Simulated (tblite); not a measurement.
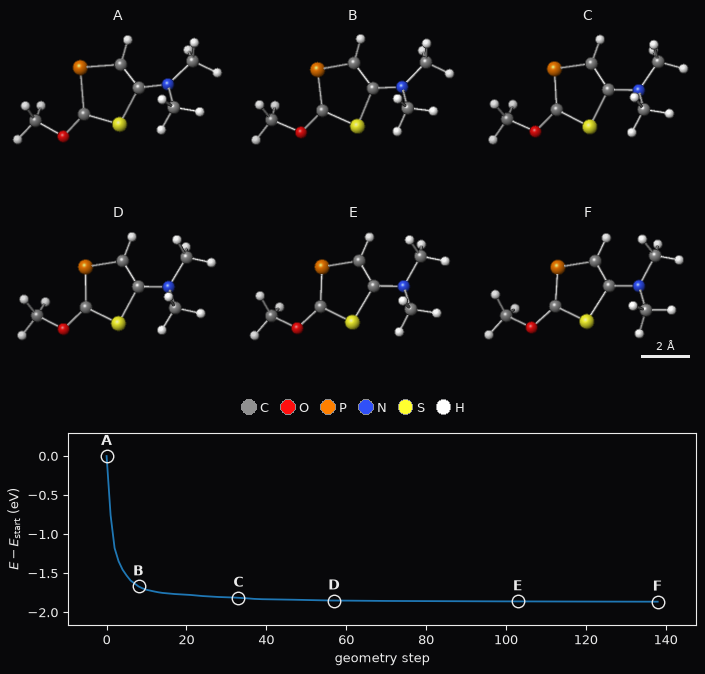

Frames of a relaxation of C6H10NOPS, marked on the history of the run. Style: ball-and-stick. Shown at a tilt.

Computed with tblite, GFN2-xTB geometry optimisation, gas phase. 

Q: What happens along the run?

A: Over 138 geometry steps the energy falls by 1.863 eV. The atom that moves furthest after the best rigid fit is an H atom (0.92 Å). By element the largest moves are H 0.92 Å, O 0.58 Å, C 0.49 Å, S 0.48 Å, P 0.48 Å, N 0.27 Å. Some distances before and after: C–P 1.953 → 1.712 Å, C–P 1.911 → 1.764 Å, C–C 1.269 → 1.361 Å, C–S 1.809 → 1.753 Å. Bond angles that change, for instance: C–S–C 107.8° → 94.7°, P–C–S 107.6° → 118.1°, N–C–S 128.1° → 118.1°. From step 0 to 8: O and C atoms move most (0.22 Å), energy −1.668 eV. From step 8 to 33: an H atom moves most (0.33 Å), energy −0.145 eV. From step 33 to 57: an H atom moves most (0.37 Å), energy −0.035 eV. From step 57 to 103: H atoms move most (0.24 Å), energy −0.011 eV. From step 103 to 138: H atoms move most (0.31 Å), energy −0.004 eV.

| step | E − E(0), eV |
| --- | --- |
| 0 | 0.0000 |
| 1 | -0.7565 |
| 2 | -1.1772 |
| 3 | -1.3456 |
| 4 | -1.4529 |
| 5 | -1.5275 |
| 6 | -1.5922 |
| 7 | -1.6299 |
| 8 | -1.6679 |
| 9 | -1.6926 |
| 10 | -1.7106 |
| 17 | -1.7649 |
| 23 | -1.7871 |
| 30 | -1.8057 |
| 37 | -1.8274 |
| 44 | -1.8342 |
| 50 | -1.8421 |
| 57 | -1.8484 |
| 64 | -1.8514 |
| 71 | -1.8537 |
| 77 | -1.8544 |
| 84 | -1.8560 |
| 91 | -1.8580 |
| 98 | -1.8589 |
| 104 | -1.8592 |
| 111 | -1.8598 |
| 118 | -1.8612 |
| 125 | -1.8619 |
| 131 | -1.8624 |
| 138 | -1.8629 |

Run time: the GFN2-xTB geometry optimisation behind this (20 atoms in its input) took 1.2 s of wall time on one thread of Arm Neoverse V2, with a peak memory of 0.18 GiB. The host was shared with other jobs.
